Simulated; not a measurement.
**Geometry relaxation of WS (part 1 of 2)**

The run: geometry relaxation of WS (Pm-3m, 2 atoms in the cell). Method and program: DFT r2SCAN+U, scalar-relativistic, plane waves, PAW, Ueff = 6.2 eV on W d, spin-polarised.

The structure was built on a prototype by a generator; it need not be a known phase. Figures and captions count atoms from 1; the log counts them from 0 in places.

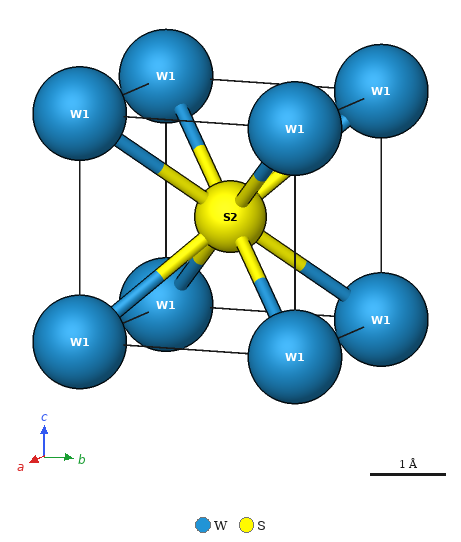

Fig. 1: The input geometry (ball-and-stick view of the cell of the calculation, seen slightly off an axis; atoms are numbered from 1 in the order of the input). An atom can appear more than once, as a periodic image. Near neighbours in the periodic cell (some may lie outside the picture): W has 8 S at 2.71 Å; S has 8 W at 2.71 Å.

## Results in brief

```json
{"quantity": "outcome", "value": "converged"}
{"quantity": "space group (tolerance 0.01 Å)", "value": "Pm-3m (221)"}
{"quantity": "electrons treated", "value": "20"}
{"quantity": "free energy", "value": "−11295.8302 eV"}
{"quantity": "Fermi energy", "value": "17.343 eV"}
{"quantity": "gap on the k-point mesh", "value": "none (metallic)"}
{"quantity": "net moment of the cell", "value": "1.87 μB"}
{"quantity": "integrated absolute moment", "value": "2.50 μB"}
{"quantity": "pressure", "value": "−0.02 GPa"}
{"quantity": "final volume", "value": "30.48 Å³"}
{"quantity": "largest force (length of the vector) at the end", "value": "under 0.001 eV/Å"}
{"quantity": "final cell", "value": "a = 3.124 Å, b = 3.124 Å, c = 3.124 Å, α = 90.00°, β = 90.00°, γ = 90.00°"}
{"quantity": "hardware", "value": "1 thread of Intel Xeon @ 2.50GHz (Skylake/Cascade Lake), 32 GiB of memory available, shared host"}
{"quantity": "wall time", "value": "82 s"}
{"quantity": "peak memory", "value": "0.61 GiB"}
```

## Remarks

The electronic state found may not be the lowest one. Spin–orbit coupling is left out, which matters for W.

## The input
```yaml
crystal:
  lattice:
    - [3.1327587851, 0.0, 0.0]
    - [0.0, 3.1327587851, 0.0]
    - [0.0, 0.0, 3.1327587851]
  atoms:
    - { symbol: W, position: [0.0, 0.0, 0.0], spin: 1.94 }
    - { symbol: S, position: [0.5, 0.5, 0.5], spin: -0.34 }
basis:
  ecutwfc: 500
kpoints:
  mp_grid: { grid: [14, 14, 14] }
hamiltonian:
  xc: r2scan
  hubbard: { sites: [{ species: W, l: d, u_eff: 6.2 }] }
scf:
  occupations: { method: gaussian, width: 0.1 }
output:
  forces: true
  stress: true
  eigenvalues: true
  populations: true
magnetization:
  spin_polarized: true
relax:
  adjacent_minimum: "off"
  f_tol: 0.01
  max_steps: 80
  cell: { stress_tol: 0.05 }
```

Run as:
```bash
dft run input.yaml --threads 1 --pin off --max-ram 2560MiB --backend cpu --events-out ev --progress --plain --runs-dir out
```

## The program's output
```
W: projections on atomic orbitals take those of the free atom [Kr 4d10 4f14] 5s2 5p6 5d4 6s2, of charge +0.00 (hamiltonian.pseudopotentials.projection_atoms); the dataset's partial waves leave at most 6.5e-5 of an orbital's norm unspanned inside its sphere
S: projections on atomic orbitals take those of the free atom [Ne] 3s2 3p4, of charge +0.00 (hamiltonian.pseudopotentials.projection_atoms); the dataset's partial waves leave at most 1.6e-7 of an orbital's norm unspanned inside its sphere
Engine: dft, x86_64-unknown-linux-gnu
Pseudopotentials: kind: paw
Pseudopotential: W, paw, valence charge 14, recommended cutoff 500 eV (meta_gga), W.paw
Pseudopotential: S, paw, valence charge 6, recommended cutoff 500 eV (meta_gga), S.paw
Functional definition: r2SCAN
  parameter k0 = 0.174
  parameter k1 = 0.065
  parameter a1 = 4.9479
  exchange = r2scan_x(k0 = k0, k1 = k1, a1 = a1)
  correlation = r2scan_c
Crystal: 2 atoms, lattice volume = 30.745 Å³
Basis set: ecut = 500 eV, 751 PW (Γ), exchange–correlation on 96×96×96 points (64 copies of the dense FFT grid, shifted against one another)
Bands: 16, of which v1, the nominal top of the filled ones, is band 10 counted from 1 (9 counted from 0)
Symmetry: 48 space group operations
Space group: Pm-3m (ITA 221), of the structure as read, at distance tolerance 3.1e-5 Å
Magnetic group: BNS 221.92 (UNI 1594), of the structure as read, at distance tolerance 3.1e-5 Å
k-points: 120 of 2744
Non-local potential: W, projectors of the file, l = 0: 3, l = 1: 2, l = 2: 2, l = 3: 1
Non-local potential: S, projectors of the file, l = 0: 2, l = 1: 2, l = 2: 2
PAW form: soft (Blöchl's): semilocal exchange-correlation on the pseudo side does not see the compensation charge
PAW frozen core: W, regenerated for the run's functional (the file was generated under x = pbe(κ = 0.804, μ = 0.2195149727645171), c = pbe(β = 0.06672455060314922))
PAW frozen core: S, regenerated for the run's functional (the file was generated under x = pbe(κ = 0.804, μ = 0.2195149727645171), c = pbe(β = 0.06672455060314922))
PAW one-centre angular grid: W, 590 points (default); XC on 160 Gauss nodes
PAW one-centre angular grid: S, 302 points (default); XC on 160 Gauss nodes
Initial density: superposition of atomic densities (chi_scale 0.1, normalization cell)
Starting moments: Σ|m| = 2.28 μB on 2 of 2 sites
Initial wavefunctions: pseudopotential atomic-orbital guess
Functional: x = r2scan, c = r2scan; τ floored in thin density (d = 2e-4 eV/Å³)
iter 1 solved again at ethr=1.14e-3 eV; its pass at ethr=3.10e-3 eV (dr2=2.28e-1 eV) is discarded
SCF iter   1: F=—  HF=-11294.793145 eV  |F-HF|=—  |Δ(HF+E_count)|=         —  Δρ=2.46e-2 (↑1.38e-2 ↓2.46e-2)  dr2=2.32e-1  dr2_τ=1.02e-2  dr2_m=6.17e-2  M=2.106 μB ∫|m|=2.362 μB  β_m=0.30  ethr=1.14e-3  ⟨swp⟩=1.0  Hψ=27184  notcnv=0
preconditioner: auto → none  [metal: Δε(μ)=0.019 eV  Ē_g=11.247 eV  σ=0.100 eV  W_gap=0.11  n_scr=6 (ndim 8)  ℏωp=23.2 eV  f_vac=0.000  D(μ)=0.80/eV (n_scr^D=6)  sad-step TF]
SCF iter   2: F=—  HF=-11295.176216 eV  |F-HF|=—  |Δ(HF+E_count)|=   3.83e-1  Δρ=1.90e-2 (↑1.14e-2 ↓1.90e-2)  dr2=7.68e-2  dr2_τ=2.62e-3  dr2_m=4.45e-2  M=2.108 μB ∫|m|=2.411 μB  β_m=1.00  ethr=1.14e-3  ⟨swp⟩=2.8  Hψ=6731  notcnv=0  κ⁻¹=1.0e0(r=1)
SCF iter   3: F=—  HF=-11295.488679 eV  |F-HF|=—  |Δ(HF+E_count)|=   3.12e-1  Δρ=6.72e-3 (↑5.76e-3 ↓6.72e-3)  dr2=8.88e-3  dr2_τ=1.49e-3  dr2_m=5.97e-3  M=2.135 μB ∫|m|=2.551 μB  β_m=1.00  ethr=3.84e-4  ⟨swp⟩=2.4  Hψ=8800  notcnv=0  defer=241  κ⁻¹=1.8e-2(r=2)
SCF iter   4: F=—  HF=-11295.630320 eV  |F-HF|=—  |Δ(HF+E_count)|=   1.42e-1  Δρ=2.67e-3 (↑2.67e-3 ↓2.47e-3)  dr2=1.89e-3  dr2_τ=1.30e-4  dr2_m=1.28e-3  M=2.117 μB ∫|m|=2.605 μB  β_m=1.00  ethr=4.44e-5  ⟨swp⟩=2.0  Hψ=6698  notcnv=0  defer=260  κ⁻¹=3.7e-3(r=3)
SCF iter   5: F=—  HF=-11295.706170 eV  |F-HF|=—  |Δ(HF+E_count)|=   7.59e-2  Δρ=1.69e-3 (↑1.69e-3 ↓1.46e-3)  dr2=1.54e-3  dr2_τ=3.49e-5  dr2_m=4.56e-4  M=2.099 μB ∫|m|=2.629 μB  β_m=1.00  ethr=9.46e-6  ⟨swp⟩=2.0  Hψ=6707  notcnv=0  defer=257
Mixer restart at iter 5: flushing history
spin-set hold released at iteration 5 (site moments contracting): the magnetisation degrees of freedom join the quasi-Newton model from the next iteration; the mixer history was flushed
SCF iter   6: F=—  HF=-11295.750137 eV  |F-HF|=—  |Δ(HF+E_count)|=   4.40e-2  Δρ=1.30e-3 (↑1.30e-3 ↓1.15e-3)  dr2=1.40e-3  dr2_τ=1.76e-5  dr2_m=2.13e-4  M=2.084 μB ∫|m|=2.643 μB  β_m=1.00  ethr=7.71e-6  ⟨swp⟩=2.5  Hψ=6474  notcnv=0  defer=257  κ⁻¹=1.0e0(r=1)
SCF iter   7: F=—  HF=-11295.813366 eV  |F-HF|=—  |Δ(HF+E_count)|=   6.32e-2  Δρ=8.75e-4 (↑8.75e-4 ↓8.36e-4)  dr2=1.03e-4  dr2_τ=3.35e-5  dr2_m=1.44e-4  M=2.017 μB ∫|m|=2.661 μB  β_m=1.00  ethr=6.99e-6  ⟨swp⟩=2.6  Hψ=7224  notcnv=0  defer=257  κ⁻¹=2.0e-3(r=2)
Mixer restart at iter 7: flushing history
SCF iter   8: F=—  HF=-11295.374257 eV  |F-HF|=—  |Δ(HF+E_count)|=         —  Δρ=3.58e-3 (↑2.79e-3 ↓3.58e-3)  dr2=1.37e-3  dr2_τ=3.29e-4  dr2_m=1.92e-3  M=2.131 μB ∫|m|=2.710 μB  β_m=1.00  ethr=5.17e-7  ⟨swp⟩=2.7  Hψ=7880  notcnv=0  defer=269
Mixer restart at iter 8: flushing history
SCF iter   9: F=—  HF=-11295.808865 eV  |F-HF|=—  |Δ(HF+E_count)|=   4.35e-1  Δρ=1.97e-3 (↑1.41e-3 ↓1.97e-3)  dr2=4.75e-4  dr2_τ=9.74e-5  dr2_m=6.26e-4  M=2.065 μB ∫|m|=2.688 μB  β_m=1.00  ethr=2.50e-4  ⟨swp⟩=1.1  Hψ=4720  notcnv=0  defer=283
SCF iter  10: F=—  HF=-11295.812243 eV  |F-HF|=—  |Δ(HF+E_count)|=   3.38e-3  Δρ=1.09e-3 (↑6.23e-4 ↓1.09e-3)  dr2=2.22e-4  dr2_τ=1.46e-5  dr2_m=1.01e-4  M=2.044 μB ∫|m|=2.675 μB  β_m=1.00  ethr=2.38e-6  ⟨swp⟩=2.5  Hψ=6808  notcnv=0  defer=283  κ⁻¹=1.0e0(r=1)
SCF iter  11: F=—  HF=-11295.816283 eV  |F-HF|=—  |Δ(HF+E_count)|=   4.04e-3  Δρ=7.51e-4 (↑5.75e-4 ↓7.51e-4)  dr2=9.85e-5  dr2_τ=1.07e-5  dr2_m=7.55e-5  M=2.006 μB ∫|m|=2.646 μB  β_m=1.00  ethr=1.11e-6  ⟨swp⟩=2.1  Hψ=5820  notcnv=0  defer=283  κ⁻¹=1.9e-1(r=2)
SCF iter  12: F=—  HF=-11295.821972 eV  |F-HF|=—  |Δ(HF+E_count)|=   5.69e-3  Δρ=5.98e-4 (↑5.92e-4 ↓5.98e-4)  dr2=2.41e-5  dr2_τ=1.12e-5  dr2_m=9.21e-5  M=1.941 μB ∫|m|=2.593 μB  β_m=1.00  ethr=4.92e-7  ⟨swp⟩=2.6  Hψ=6213  notcnv=0  defer=283  κ⁻¹=1.7e-2(r=3)
SCF iter  13: F=—  HF=-11295.821763 eV  |F-HF|=—  |Δ(HF+E_count)|=   2.09e-4  Δρ=6.12e-4 (↑6.04e-4 ↓6.12e-4)  dr2=2.57e-5  dr2_τ=1.18e-5  dr2_m=9.61e-5  M=1.943 μB ∫|m|=2.595 μB  β_m=1.00  ethr=1.21e-7  ⟨swp⟩=1.1  Hψ=4843  notcnv=0  defer=283  κ⁻¹=1.4e-4(r=4)
SCF iter  14: F=—  HF=-11295.828702 eV  |F-HF|=—  |Δ(HF+E_count)|=   6.94e-3  Δρ=5.34e-4 (↑4.87e-4 ↓5.34e-4)  dr2=4.68e-6  dr2_τ=6.91e-6  dr2_m=7.13e-5  M=1.874 μB ∫|m|=2.510 μB  β_m=1.00  ethr=1.21e-7  ⟨swp⟩=3.7  Hψ=8380  notcnv=0  defer=284  κ⁻¹=2.9e-6(r=5)
SCF iter  15: F=—  HF=-11295.828852 eV  |F-HF|=—  |Δ(HF+E_count)|=   1.50e-4  Δρ=2.77e-4 (↑2.77e-4 ↓2.39e-4)  dr2=6.44e-7  dr2_τ=2.51e-6  dr2_m=1.84e-5  M=1.883 μB ∫|m|=2.526 μB  β_m=1.00  ethr=2.34e-8  ⟨swp⟩=3.3  Hψ=10005  notcnv=0  defer=286  κ⁻¹=1.6e-6(r=6)
SCF iter  16: F=—  HF=-11295.828976 eV  |F-HF|=—  |Δ(HF+E_count)|=   1.24e-4  Δρ=1.46e-4 (↑1.46e-4 ↓1.11e-4)  dr2=4.52e-7  dr2_τ=4.97e-7  dr2_m=4.40e-6  M=1.881 μB ∫|m|=2.522 μB  β_m=1.00  ethr=3.22e-9  ⟨swp⟩=3.2  Hψ=7078  notcnv=0  defer=286  κ⁻¹=1.2e-6(r=7)
SCF iter  17: F=—  HF=-11295.829030 eV  |F-HF|=—  |Δ(HF+E_count)|=         —  Δρ=8.44e-5 (↑8.44e-5 ↓4.68e-5)  dr2=2.49e-7  dr2_τ=9.12e-8  dr2_m=1.09e-6  M=1.879 μB ∫|m|=2.520 μB  β_m=1.00  ethr=2.26e-9  ⟨swp⟩=3.3  Hψ=6998  notcnv=0  defer=286
Mixer restart at iter 17: flushing history
SCF iter  18: F=—  HF=-11295.405626 eV  |F-HF|=—  |Δ(HF+E_count)|=         —  Δρ=9.69e-3 (↑6.21e-3 ↓9.69e-3)  dr2=5.08e-3  dr2_τ=2.12e-3  dr2_m=1.58e-2  M=2.163 μB ∫|m|=2.671 μB  ethr=2.50e-4  ⟨swp⟩=1.5  Hψ=4455  notcnv=0  defer=288
Mixer restart at iter 18: flushing history
SCF iter  19: F=—  HF=-11295.829017 eV  |F-HF|=—  |Δ(HF+E_count)|=         —  Δρ=4.44e-5 (↑4.44e-5 ↓3.39e-5)  dr2=6.16e-8  dr2_τ=3.65e-8  dr2_m=3.97e-7  M=1.879 μB ∫|m|=2.520 μB  β_m=1.00  ethr=1.25e-9  ⟨swp⟩=4.1  Hψ=16684  notcnv=0  defer=165
SCF iter  20: F=—  HF=-11295.829019 eV  |F-HF|=—  |Δ(HF+E_count)|=   1.97e-6  Δρ=2.03e-5 (↑2.03e-5 ↓8.73e-6)  dr2=3.56e-8  dr2_τ=1.54e-9  dr2_m=3.58e-8  M=1.879 μB ∫|m|=2.520 μB  β_m=1.00  ethr=3.08e-10  ⟨swp⟩=2.0  Hψ=8174  notcnv=0  defer=164  κ⁻¹=1.0e0(r=1)
SCF iter  21: F=—  HF=-11295.829021 eV  |F-HF|=—  |Δ(HF+E_count)|=   1.44e-6  Δρ=1.10e-5 (↑1.10e-5 ↓6.52e-6)  dr2=2.23e-8  dr2_τ=4.75e-10  dr2_m=1.93e-9  M=1.879 μB ∫|m|=2.520 μB  β_m=1.00  ethr=1.78e-10  ⟨swp⟩=5.7  Hψ=16647  notcnv=0  κ⁻¹=2.3e-1(r=2)
SCF iter  22: F=-11295.829022 eV  HF=-11295.829022 eV  |F-HF|=3.14e-8  |Δ(HF+E_count)|=   1.46e-6  Δρ=5.80e-6 (↑1.91e-6 ↓5.80e-6)  dr2=5.38e-9  dr2_τ=1.33e-10  dr2_m=2.26e-9  M=1.879 μB ∫|m|=2.520 μB  ethr=1.11e-10  ⟨swp⟩=5.3  Hψ=15467  notcnv=0
SCF 1 converged in 22 iterations: F = -11295.829022 eV  dr2 = 5.38e-9
  greatest PAW one-centre occupation: 0.999 electrons in one spin orbital (limit 2), on the W atom at site 0 (counted from 0), in its partial waves of l = 0
relax step   1: F+E_penalty+E_count = -11295.82902212 eV  Δ(F+E_penalty+E_count) = +0.000e0 eV  max|allowed force component| = 3.090e-30 eV/Å  Δτ_max = 0.0000 Å  P = -1.409 GPa  Ω = 30.745 Å³  (22 SCF iters, dr2 threshold 1.00e-7 eV, accepted)
Crystal: 2 atoms, lattice volume = 30.277 Å³
Initial density: handed on by an earlier stage of this run
Starting moments: Σ|m| = 2.28 μB on 2 of 2 sites; this step starts from the density that it was given
Initial wavefunctions: those handed on with the density
iter 1 solved again at ethr=1.23e-6 eV; its pass at ethr=3.10e-3 eV (dr2=2.45e-4 eV) is discarded
SCF iter   1: F=—  HF=-11295.822580 eV  |F-HF|=—  |Δ(HF+E_count)|=         —  Δρ=8.72e-4 (↑7.81e-4 ↓8.72e-4)  dr2=2.45e-4  dr2_τ=1.17e-3  dr2_m=1.59e-4  M=1.874 μB ∫|m|=2.500 μB  β_m=1.00  ethr=1.23e-6  ⟨swp⟩=2.0  Hψ=23002  notcnv=0
preconditioner: auto → none  [metal: Δε(μ)=0.025 eV  Ē_g=11.735 eV  σ=0.100 eV  W_gap=0.14  n_scr=6 (ndim 8)  ℏωp=23.4 eV  f_vac=0.000  D(μ)=0.35/eV (n_scr^D=0)]
SCF iter   2: F=—  HF=-11295.829632 eV  |F-HF|=—  |Δ(HF+E_count)|=   7.05e-3  Δρ=4.11e-4 (↑4.11e-4 ↓1.60e-4)  dr2=9.25e-5  dr2_τ=5.09e-6  dr2_m=9.01e-6  M=1.874 μB ∫|m|=2.493 μB  β_m=1.00  ethr=1.23e-6  ⟨swp⟩=2.0  Hψ=6269  notcnv=0  κ⁻¹=1.0e0(r=1)
SCF iter   3: F=—  HF=-11295.829687 eV  |F-HF|=—  |Δ(HF+E_count)|=   5.55e-5  Δρ=2.01e-4 (↑2.01e-4 ↓1.32e-4)  dr2=1.90e-5  dr2_τ=3.16e-7  dr2_m=1.07e-6  M=1.873 μB ∫|m|=2.492 μB  β_m=1.00  ethr=4.63e-7  ⟨swp⟩=1.6  Hψ=4390  notcnv=0  κ⁻¹=1.7e-2(r=2)
SCF iter   4: F=—  HF=-11295.829762 eV  |F-HF|=—  |Δ(HF+E_count)|=   7.45e-5  Δρ=9.92e-5 (↑9.92e-5 ↓8.61e-5)  dr2=4.58e-6  dr2_τ=6.24e-8  dr2_m=6.89e-8  M=1.873 μB ∫|m|=2.489 μB  β_m=1.00  ethr=9.48e-8  ⟨swp⟩=2.0  Hψ=5296  notcnv=0  κ⁻¹=2.6e-3(r=3)
SCF iter   5: F=—  HF=-11295.829804 eV  |F-HF|=—  |Δ(HF+E_count)|=   4.26e-5  Δρ=5.15e-5 (↑5.15e-5 ↓3.12e-5)  dr2=7.44e-7  dr2_τ=3.08e-8  dr2_m=6.43e-8  M=1.873 μB ∫|m|=2.487 μB  β_m=1.00  ethr=2.29e-8  ⟨swp⟩=2.6  Hψ=5947  notcnv=0  κ⁻¹=6.5e-4(r=4)
SCF iter   6: F=—  HF=-11295.829809 eV  |F-HF|=—  |Δ(HF+E_count)|=   4.43e-6  Δρ=3.11e-5 (↑3.11e-5 ↓2.50e-5)  dr2=3.92e-7  dr2_τ=4.28e-9  dr2_m=3.90e-9  M=1.872 μB ∫|m|=2.487 μB  β_m=1.00  ethr=1.00e-9  ⟨swp⟩=5.5  Hψ=16708  notcnv=0  κ⁻¹=1.0e-4(r=5)
SCF iter   7: F=-11295.829811 eV  HF=-11295.829810 eV  |F-HF|=2.00e-7  |Δ(HF+E_count)|=   1.77e-6  Δρ=1.26e-5 (↑1.26e-5 ↓1.06e-5)  dr2=6.63e-8  dr2_τ=7.00e-10  dr2_m=1.58e-9  M=1.872 μB ∫|m|=2.487 μB  ethr=1.00e-9  ⟨swp⟩=2.5  Hψ=13414  notcnv=0
SCF 2 converged in 7 iterations: F = -11295.829811 eV  dr2 = 6.63e-8
relax step   2: F+E_penalty+E_count = -11295.82981065 eV  Δ(F+E_penalty+E_count) = -7.885e-4 eV  max|allowed force component| = 1.693e-30 eV/Å  Δτ_max = 0.0000 Å  P = +1.068 GPa  Ω = 30.277 Å³  energy of the carried Pulay correction = +2.322e-4 eV  (7 SCF iters, dr2 threshold 2.00e-7 eV, accepted)
Crystal: 2 atoms, lattice volume = 30.477 Å³
iter 1 solved again at ethr=2.68e-7 eV; its pass at ethr=3.10e-3 eV (dr2=5.37e-5 eV) is discarded
```
